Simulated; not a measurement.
Single-point calculation of LaCu2

LaCu2 (P6/mmm, 3 atoms in the cell), computed with DFT PBE, spin-orbit coupling, plane waves, PAW.

It belongs to a series of runs on one base structure; here: volume × 0.96, atoms carried along. Figures and captions count atoms from 1; the log counts them from 0 in places.

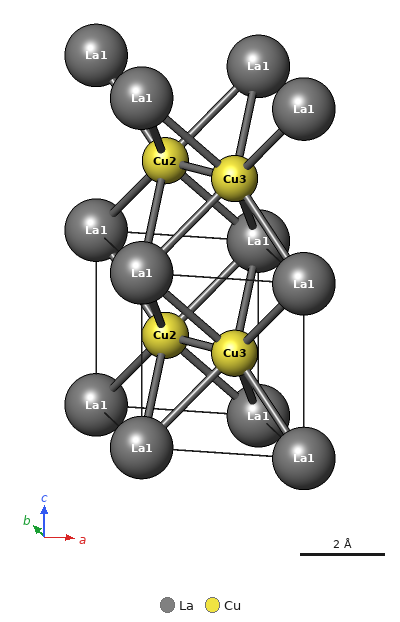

The input geometry (ball-and-stick view of the cell of the calculation, repeated 1 × 1 × 2, seen slightly off an axis; atoms are numbered from 1 in the order of the input). An atom can appear more than once, as a periodic image. Near neighbours in the periodic cell (some may lie outside the picture): La has 12 Cu at 3.16 Å; Cu has 3 Cu at 2.31 Å and 6 La at 3.16 Å.

## Input
```yaml
crystal:
  lattice:
    - [3.9948510692, 0.0, 0.0]
    - [-1.9974255346, 3.4596425103, 0.0]
    - [0.0, 0.0, 4.3254731859]
  atoms:
    - { symbol: La, position: [0.0, 0.0, 0.0] }
    - { symbol: Cu, position: [0.3333333333, 0.6666666667, 0.5] }
    - { symbol: Cu, position: [0.6666666667, 0.3333333333, 0.5] }
basis:
  ecutwfc: 420
  ecutrho_ratio: 4
kpoints:
  mp_grid: { grid: [6, 6, 4] }
hamiltonian:
  xc: pbe
scf:
  occupations: { method: gaussian, width: 0.05 }
output:
  forces: true
  stress: true
  eigenvalues: true
  populations: true
  hubbard: { sites: [{ species: La, l: f }] }
  topological_invariants: true
magnetization:
  noncollinear: true
  spin_orbit: true
```

Run on 4 threads of AMD EPYC (Zen 3), 189 GiB of memory available, shared host.

Launch command:
```bash
dft run input.yaml --threads 4 --pin off --max-ram 9216MiB --backend cpu --events-out ev --progress --plain --runs-dir out
```

## The program's output
```
La: projections on atomic orbitals take those of the free atom [Kr 4d10] 4f0 5s2 5p6 5d1 6s2, of charge +0.00 (hamiltonian.pseudopotentials.projection_atoms); the dataset's partial waves leave at most 8.5e-6 of an orbital's norm unspanned inside its sphere
band count auto-derived: 74 (N_el = 49.0; filled up to band 49; 60 without output.topological_invariants, output.pair_interaction, output.eigenstates.de_dk, output.active_space.bands or, under a hybrid functional, output.transmission)
Engine: dft, x86_64-unknown-linux-gnu
Pseudopotentials: kind: paw_fr
Pseudopotential: La, paw_fr, valence charge 11, recommended cutoff 420 eV (normal), La.paw#standard-fr
Pseudopotential: Cu, paw_fr, valence charge 19, recommended cutoff 420 eV (normal), Cu.paw#standard-fr
Functional definition: PBE
  parameter kappa = 0.804
  parameter beta = 0.06672455060314922
  exchange = pbe_x(kappa = kappa, mu = beta*pi^2/3)
  correlation = pbe_c(beta = beta)
non-collinear run that drives no moment, with spin-orbit: no starting moment large enough to seed its density (crystal.atoms[].spin), no starting occupations that ask for one, no magnetisation constraint and no magnetic field, so the semilocal B_xc is pinned to zero
Crystal: 3 atoms, lattice volume = 59.781 Å³
Basis set: ecut = 420 eV, 1155 PW (Γ), exchange–correlation on 54×54×60 points (8 copies of the dense FFT grid, shifted against one another)
Bands: 74, of which v1, the nominal top of the filled ones, is band 49 counted from 1 (48 counted from 0)
Symmetry: 24 space group operations + 24 with time reversal
Magnetic group: BNS 191.234 (UNI 1464), of the structure as read, at distance tolerance 3.9e-5 Å
k-points: 21 of 144
Projection manifold: j_resolved (fully-relativistic pseudo-atomic orbitals)
Non-local potential: La, projectors of the file, l = 0: 3, l = 1: 4, l = 2: 4, l = 3: 6
Non-local potential: Cu, projectors of the file, l = 0: 3, l = 1: 4, l = 2: 6, l = 3: 2
PAW form: soft (Blöchl's): semilocal exchange-correlation on the pseudo side does not see the compensation charge
PAW one-centre angular grid: La, 590 points (default); XC on 64 Gauss nodes
PAW one-centre angular grid: Cu, 590 points (default); XC on 64 Gauss nodes
Initial density: superposition of atomic densities (chi_scale 0.1, normalization cell, long waves kept (reshape's long-wave potential 0.00 eV rms))
Initial wavefunctions: pseudopotential atomic-orbital guess
Functional: x = pbe(κ = 0.804, μ = 0.2195149727645171), c = pbe(β = 0.06672455060314922)
SCF iter   1: F=—  HF=-19530.063014 eV  |F-HF|=—  |Δ(HF+E_count)|=         —  Δρ=1.34e0  dr2=1.22e3  dr2_m=0.00e0 (ungated)  ethr=3.10e-3  |M|=0.00e0 ∫|m|=0.00e0 μB  |m|>n=0.0e0 m-floor=0.0e0 τ_xc=0.0e0  β_m=0.30  ⟨swp⟩=6.0  Hψ=3606  notcnv=0  defer=8
preconditioner: auto → Kerker (q_TF=auto, 2.639 Å⁻¹)  [metal: Δε(μ)=0.005 eV  Ē_g=6.517 eV  σ=0.050 eV  W_gap=0.05  n_scr=20 (ndim 8)  ℏωp=26.7 eV  f_vac=0.000  D(μ)=21.35/eV (n_scr^D=526)]
spin=Noncollinear: Kerker preconditioning applied to the charge; magnetization (m_x, m_y, m_z) channels mix plain (no charge-response kernel on spin).
SCF iter   2: F=—  HF=-19563.106941 eV  |F-HF|=—  |Δ(HF+E_count)|=    3.30e1  Δρ=5.77e-1  dr2=1.16e2  dr2_m=0.00e0 (ungated)  ethr=3.10e-3  |M|=0.00e0 ∫|m|=0.00e0 μB  |m|>n=0.0e0 m-floor=0.0e0 τ_xc=0.0e0  β_m=0.26  ⟨swp⟩=5.7  Hψ=2357  notcnv=0  defer=298
preconditioner: auto → Resta (q_TF=auto, 2.639 Å⁻¹)  ε∞=2.8  [insulator: Δε(μ)=0.393 eV  Ē_g=20.581 eV  σ=0.050 eV  W_gap=0.87  n_scr=20 (ndim 8)  ℏωp=27.6 eV  f_vac=0.000  D(μ)=0.74/eV (n_scr^D=2)  ε∞_Penn≈2.8]
spin=Noncollinear: Resta preconditioning applied to the charge; magnetization (m_x, m_y, m_z) channels mix plain (no charge-response kernel on spin).
SCF iter   3: F=—  HF=-19523.584113 eV  |F-HF|=—  |Δ(HF+E_count)|=    3.95e1  Δρ=3.39e-1  dr2=5.10e1  dr2_m=0.00e0 (ungated)  ethr=3.10e-3  |M|=0.00e0 ∫|m|=0.00e0 μB  |m|>n=0.0e0 m-floor=0.0e0 τ_xc=0.0e0  β_m=0.34  ⟨swp⟩=3.5  Hψ=1832  notcnv=0  defer=392
SCF iter   4: F=—  HF=-19512.006830 eV  |F-HF|=—  |Δ(HF+E_count)|=    1.16e1  Δρ=1.49e-1  dr2=1.57e1  dr2_m=0.00e0 (ungated)  ethr=3.10e-3  |M|=0.00e0 ∫|m|=0.00e0 μB  |m|>n=0.0e0 m-floor=0.0e0 τ_xc=0.0e0  β_m=0.67  ⟨swp⟩=3.2  Hψ=1806  notcnv=0  defer=400
SCF iter   5: F=—  HF=-19509.501318 eV  |F-HF|=—  |Δ(HF+E_count)|=    2.51e0  Δρ=1.61e-1  dr2=1.18e1  dr2_m=0.00e0 (ungated)  ethr=3.10e-3  |M|=0.00e0 ∫|m|=0.00e0 μB  |m|>n=0.0e0 m-floor=0.0e0 τ_xc=0.0e0  β_m=0.54  ⟨swp⟩=3.1  Hψ=1355  notcnv=0  defer=414
SCF iter   6: F=—  HF=-19508.229545 eV  |F-HF|=—  |Δ(HF+E_count)|=    1.27e0  Δρ=9.22e-2  dr2=5.35e0  dr2_m=0.00e0 (ungated)  ethr=3.10e-3  |M|=0.00e0 ∫|m|=0.00e0 μB  |m|>n=0.0e0 m-floor=0.0e0 τ_xc=0.0e0  β_m=0.77  ⟨swp⟩=2.0  Hψ=1218  notcnv=0  defer=414
SCF iter   7: F=—  HF=-19507.547192 eV  |F-HF|=—  |Δ(HF+E_count)|=   6.82e-1  Δρ=5.90e-2  dr2=2.55e0  dr2_m=0.00e0 (ungated)  ethr=3.10e-3  |M|=0.00e0 ∫|m|=0.00e0 μB  |m|>n=0.0e0 m-floor=0.0e0 τ_xc=0.0e0  β_m=0.89  ⟨swp⟩=2.0  Hψ=961  notcnv=0  defer=414
SCF iter   8: F=—  HF=-19507.197134 eV  |F-HF|=—  |Δ(HF+E_count)|=   3.50e-1  Δρ=4.05e-2  dr2=1.28e0  dr2_m=0.00e0 (ungated)  ethr=3.10e-3  |M|=0.00e0 ∫|m|=0.00e0 μB  |m|>n=0.0e0 m-floor=0.0e0 τ_xc=0.0e0  β_m=0.85  ⟨swp⟩=2.5  Hψ=646  notcnv=0  defer=414
SCF iter   9: F=—  HF=-19506.844672 eV  |F-HF|=—  |Δ(HF+E_count)|=   3.52e-1  Δρ=3.80e-3  dr2=1.06e-2  dr2_m=0.00e0 (ungated)  ethr=2.62e-3  |M|=0.00e0 ∫|m|=0.00e0 μB  |m|>n=0.0e0 m-floor=0.0e0 τ_xc=0.0e0  β_m=0.92  ⟨swp⟩=2.6  Hψ=1306  notcnv=0  defer=418
SCF iter  10: F=—  HF=-19506.840940 eV  |F-HF|=—  |Δ(HF+E_count)|=   3.73e-3  Δρ=8.80e-4  dr2=6.16e-4  dr2_m=0.00e0 (ungated)  ethr=2.17e-5  |M|=0.00e0 ∫|m|=0.00e0 μB  |m|>n=0.0e0 m-floor=0.0e0 τ_xc=0.0e0  β_m=0.92  ⟨swp⟩=3.3  Hψ=1143  notcnv=0  defer=414
SCF iter  11: F=—  HF=-19506.840762 eV  |F-HF|=—  |Δ(HF+E_count)|=   1.78e-4  Δρ=1.07e-4  dr2=8.50e-6  dr2_m=0.00e0 (ungated)  ethr=1.26e-6  |M|=0.00e0 ∫|m|=0.00e0 μB  |m|>n=0.0e0 m-floor=0.0e0 τ_xc=0.0e0  β_m=0.96  ⟨swp⟩=2.0  Hψ=1067  notcnv=0  defer=414
SCF iter  12: F=—  HF=-19506.840767 eV  |F-HF|=—  |Δ(HF+E_count)|=   5.21e-6  Δρ=2.03e-5  dr2=3.87e-7  dr2_m=0.00e0 (ungated)  ethr=1.73e-8  |M|=0.00e0 ∫|m|=0.00e0 μB  |m|>n=0.0e0 m-floor=0.0e0 τ_xc=0.0e0  β_m=0.98  ⟨swp⟩=2.1  Hψ=1136  notcnv=0  defer=414
SCF iter  13: F=-19506.840767 eV  HF=-19506.840767 eV  |F-HF|=6.21e-9  |Δ(HF+E_count)|=   6.86e-8  Δρ=3.61e-6  dr2=1.25e-8  dr2_m=0.00e0 (ungated)  ethr=2.04e-10  |M|=0.00e0 ∫|m|=0.00e0 μB  |m|>n=0.0e0 m-floor=0.0e0 τ_xc=0.0e0  ⟨swp⟩=12.0  Hψ=4584  notcnv=0
Converged-ψ floor refinement (derivative, response, wavefunction or occupation consumer): ⟨swp⟩=4.6  Hψ=5340  notcnv=0
SCF 1 converged in 13 iterations: F = -19506.840767 eV  dr2 = 1.25e-8
  greatest PAW one-centre occupation: 1.000 electrons in one spin orbital (limit 2), on the Cu atom at site 2 (counted from 0), in its partial waves of l = 0
```

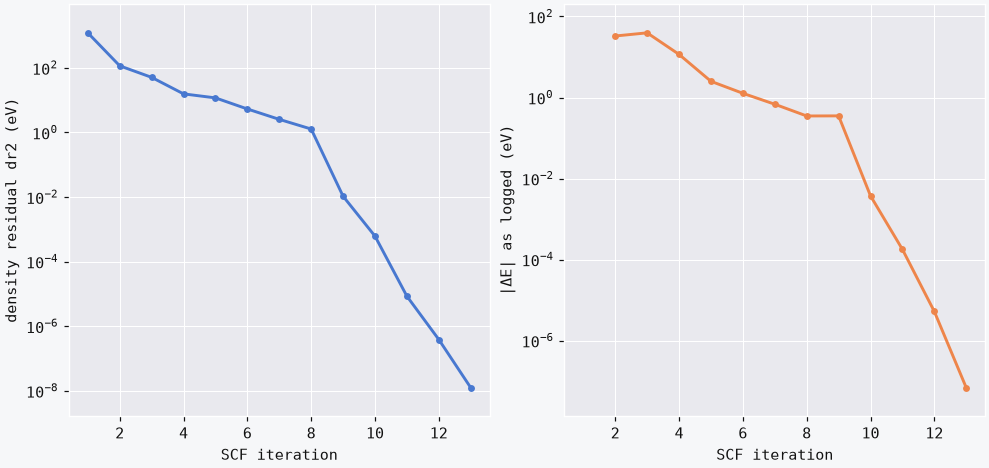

Convergence of the self-consistent field: density residual dr2 and size of the energy change against the SCF iteration. The residual falls at every step.

```
SCF converged after 13 iterations
Magnetization: |M| = 0.0000 μB,  M = (+0.0000, +0.0000, +0.0000) μB
Absolute magnetization: 0.0000 μB (∫|m|)
  site 0: m = (+0.0000, +0.0000, +0.0000) μB, |m| = 0.0000 μB  (R = 1.30 Å)
  site 1: m = (+0.0000, +0.0000, +0.0000) μB, |m| = 0.0000 μB  (R = 0.95 Å)
  site 2: m = (+0.0000, +0.0000, +0.0000) μB, |m| = 0.0000 μB  (R = 0.95 Å)
Free energy (F): -19506.840767 eV
Harris-Foulkes:  -19506.840767 eV  (|F-HF|=6.21e-9)
Internal energy: -19506.836755 eV  (E = F + TS)
E sigma→0 (E₀):  -19506.838761 eV
Entropy (-TS):   -0.004013 eV (-1.338 meV/atom)
Fermi energy:    13.760099 eV
--- Per-component energies (eV) ---
  E_band       = -870.253697
  E_kinetic    = 794.620231
  E_local      = -11286.856802  (includes V_loc(G=0)·N_el)
  E_nonlocal   = 866.797982
  E_hartree    = 5045.793397
  E_xc         = -319.392657
  E_vxc        = -379.879413  (∫ρ·V_xc dr)
  E_paw        = -8741.718340  (= ΣΔE_a)
  E_vpaw       = -956.528585  (= ΣTr[D̂ρ^β])
  E_aug_tail   = 0.000547  (compensation charges beyond the density's cutoff)
  E_ewald      = -5866.081113
  E_smearing   = -0.004013  (= −TS)
  E_closure    = 0.000000  (closes the sum)
  Σ components = -19506.840767   (vs F -19506.840767, Δ=0.00e0)
--- Forces (eV/Å), atoms counted from 1 ---
  atom   1  La     0.00000000     0.00000000     0.00000000
  atom   2  Cu     0.00000000     0.00000000     0.00000000
  atom   3  Cu     0.00000000    -0.00000000     0.00000000
  max |Σ_I F_I| component: 6.58e-31 eV/Å
--- Stress (GPa, compression-positive) ---
       11.352204       0.000000       0.000000
       -0.000000      11.352204       0.000000
        0.000000       0.000000      -2.016390
  P = ⅓ Tr σ = 6.8960 GPa (68.960 kbar)
--- Band table (eV; the first three rows and the last of 21) ---
  k-point 0: bands = ["-99.3481", "-99.3481", "-99.3200", "-99.3200", "-58.4932", "-58.4932", "-58.4291", "-58.4291", "-55.9153", "-55.9153", "-55.8843", "-55.8843", "-55.8597", "-55.8597", "-55.7915", "-55.7915", "-19.0362", "-19.0362", "-4.3084", "-4.3084", "-1.9191", "-1.9191", "-1.7512", "-1.7512", "6.7992", "6.7992", "9.4403", "9.4403", "9.9480", "9.9480", "10.0229", "10.0229", "10.0624", "10.0624", "10.2691", "10.2691", "10.2957", "10.2957", "10.4281", "10.4281", "10.8623", "10.8623", "10.8842", "10.8842", "10.9821", "10.9821", "13.9182", "13.9182", "14.4178", "14.4178", "14.5205", "14.5205", "14.8067", "14.8067", "15.2450", "15.2450", "15.6220", "15.6220", "15.7323", "15.7323", "15.8221", "15.8221", "15.8780", "15.8780", "15.9832", "15.9832", "17.0478", "17.0478", "17.5813", "17.5813", "17.6926", "17.6926", "20.6892", "20.6892"]
  k-point 1: bands = ["-99.3481", "-99.3481", "-99.3200", "-99.3200", "-58.4932", "-58.4932", "-58.4291", "-58.4291", "-55.9153", "-55.9153", "-55.8843", "-55.8843", "-55.8598", "-55.8598", "-55.7915", "-55.7915", "-19.0286", "-19.0286", "-4.3529", "-4.3529", "-2.0442", "-2.0442", "-1.7389", "-1.7389", "7.5072", "7.5072", "9.6456", "9.6456", "9.8551", "9.8551", "9.9135", "9.9135", "10.0908", "10.0908", "10.1659", "10.1659", "10.2909", "10.2909", "10.2954", "10.2954", "10.9524", "10.9524", "10.9695", "10.9695", "11.0763", "11.0763", "12.6558", "12.6558", "14.8146", "14.8146", "14.9160", "14.9160", "15.1785", "15.1785", "15.1875", "15.1875", "15.6408", "15.6408", "15.7758", "15.7758", "15.8223", "15.8223", "15.9000", "15.9000", "15.9787", "15.9787", "16.8594", "16.8594", "17.0471", "17.0471", "17.0937", "17.0937", "20.6712", "20.6712"]
  k-point 2: bands = ["-99.3481", "-99.3481", "-99.3200", "-99.3200", "-58.4932", "-58.4932", "-58.4291", "-58.4291", "-55.9153", "-55.9153", "-55.8843", "-55.8843", "-55.8598", "-55.8598", "-55.7915", "-55.7915", "-19.0210", "-19.0210", "-4.4007", "-4.4007", "-2.1546", "-2.1546", "-1.7265", "-1.7265", "8.4051", "8.4051", "9.7759", "9.7759", "9.8311", "9.8311", "10.0541", "10.0541", "10.1006", "10.1006", "10.1811", "10.1811", "10.3117", "10.3117", "10.4427", "10.4427", "10.6957", "10.6957", "11.0438", "11.0438", "11.0603", "11.0603", "11.1501", "11.1501", "15.1121", "15.1121", "15.2779", "15.2779", "15.4214", "15.4214", "15.5242", "15.5242", "15.7026", "15.7026", "15.8331", "15.8331", "15.8846", "15.8846", "15.9302", "15.9302", "15.9619", "15.9619", "16.5597", "16.5597", "16.6171", "16.6171", "17.0608", "17.0608", "19.6091", "19.6091"]
  k-point 20: bands = ["-99.3341", "-99.3341", "-99.3341", "-99.3341", "-58.4620", "-58.4620", "-58.4608", "-58.4608", "-55.9070", "-55.9070", "-55.8725", "-55.8725", "-55.8536", "-55.8536", "-55.8176", "-55.8176", "-18.9493", "-18.9493", "-4.5665", "-4.5665", "-2.2522", "-2.2522", "-2.1835", "-2.1835", "9.3140", "9.3140", "9.3599", "9.3599", "9.3835", "9.3835", "9.6582", "9.6582", "10.3325", "10.3325", "10.4777", "10.4777", "10.4818", "10.4818", "10.5829", "10.5829", "11.2047", "11.2047", "11.2881", "11.2881", "11.3349", "11.3349", "11.8583", "11.8583", "13.7994", "13.7994", "13.9357", "13.9357", "14.4294", "14.4294", "15.4213", "15.4213", "15.6535", "15.6535", "15.6551", "15.6551", "15.8360", "15.8360", "15.9054", "15.9054", "15.9139", "15.9139", "15.9335", "15.9335", "18.1897", "18.1897", "20.5610", "20.5610", "20.7823", "20.7823"]
--- Löwdin populations: 3 sites ---
  site symbol       q [e]
     0     La     11.3449
     1     Cu     18.7202
     2     Cu     18.7202
  spilling = 0.004381 (of n_electrons = 49.000000)
--- Occupation matrices: 1 shell (Löwdin-built; ε = 2.00e-2, provisional) ---
  La0 f_4F: site group D6h (6/mmm)
  La0 f_4F spinor Tr n = 0.1931  λ = 0.008 0.008 0.009 0.009 0.012 0.012 0.015 0.015 0.015 0.015 0.018 0.018 0.019 0.019  [14× z3 0.14 E5/2u(0.43)]
  Tr n, λ and their labels are of the run-group-symmetrised matrices; stabiliser: 48 of 48 elements of G0×{1,Θ} (closed), max defect 9.5e-17 at τ = 4.2e-3
--- Topological invariants of the lowest 49 bands, as many as the electrons (of this functional, at the state reached) ---
  no Z2 indices: the filled and the empty bands touch
  bands 49 and 50 are not found separated in these cells of the mesh, within one of each symmetry-equivalent set of those that the search began with, neighbours on one line: 24
    smallest gap kept 0 eV, known to 5.0e-4 eV, at k = (0.3333, 0.5000, 0.2500) in reciprocal vectors, cells: 24
  smallest direct gap kept (no minimum is searched for): 0 eV, known to 5.0e-4 eV, at k = (0.0000, 0.0000, 0.0000) in reciprocal vectors
  plane       ν
  k1 = 0      –   in a cell that reaches it, or an image of one, bands 49 and 50 touch: smallest gap kept 0 eV, known to 5.0e-4 eV, at k = (0.0000, 0.0000, 0.0000) in reciprocal vectors
  k1 = 1/2    –   in a cell that reaches it, or an image of one, bands 49 and 50 touch: smallest gap kept 0 eV, known to 5.0e-4 eV, at k = (0.0000, 0.5000, 0.0000) in reciprocal vectors
  k2 = 0      –   in a cell that reaches it, or an image of one, bands 49 and 50 touch: smallest gap kept 0 eV, known to 5.0e-4 eV, at k = (0.0000, 0.0000, 0.0000) in reciprocal vectors
  k2 = 1/2    –   in a cell that reaches it, or an image of one, bands 49 and 50 touch: smallest gap kept 0 eV, known to 5.0e-4 eV, at k = (0.0000, 0.5000, 0.0000) in reciprocal vectors
  k3 = 0      –   in a cell that reaches it, or an image of one, bands 49 and 50 touch: smallest gap kept 0 eV, known to 5.0e-4 eV, at k = (0.0000, 0.0000, 0.0000) in reciprocal vectors
  k3 = 1/2    –   in a cell that reaches it, or an image of one, bands 49 and 50 touch: smallest gap kept 0 eV, known to 5.0e-4 eV, at k = (0.0000, 0.0000, 0.2500) in reciprocal vectors
```

## Results in brief

- outcome: converged
- space group (tolerance 0.01 Å): P6/mmm (191)
- electrons treated: 49
- free energy: −19506.8408 eV
- Fermi energy: 13.760 eV
- gap on the k-point mesh: none (metallic)
- net moment of the cell: 0.00 μB
- integrated absolute moment: 0.00 μB
- pressure: 6.90 GPa
- largest force (length of the vector): under 0.001 eV/Å
- wall time: 32 s (CPU time 78 s)
- peak memory: 0.78 GiB
